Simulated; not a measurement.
# Band structure of TiS₂, by shell

A single layer of TiS₂ with a hexagonal cell, 2.8 Å from its lowest to its highest nuclei, a = 3.417 Å in the plane. Calculated with the PBE functional (a plane-wave cutoff of 420 eV and 9 × 9 × 1 k-points). The size of the dots shows how much of each state lies on each shell, as shares of the weight projected on atoms.

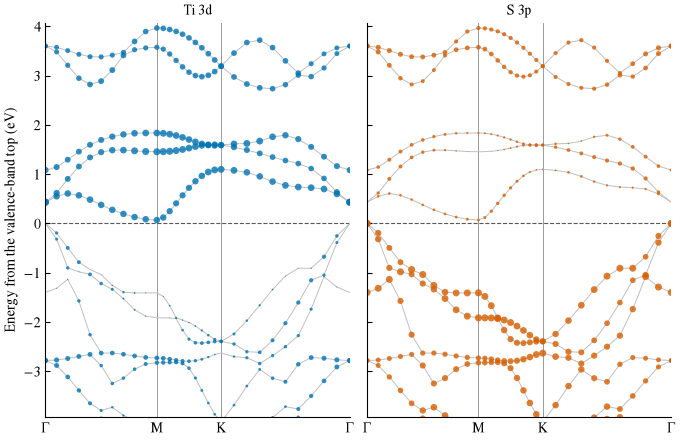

At the valence-band top, at Γ, nearly all of the weight lies on S 3p. At the conduction-band bottom, at M, 84 % of the weight lies on Ti 3d and 16 % on S 3p. Along this path the valence-band top lies at Γ and the conduction-band bottom at M. The gap between them is 0.07 eV and indirect; the smallest vertical gap is 0.43 eV, at Γ.

Cost of the run (SCF and bands, PBE, TiS2, 3 atoms, k-mesh 9×9×1, cutoff 420 eV): 2.1 s of wall time on 8 threads of Intel Xeon Platinum 8559C (Emerald Rapids), shared host.
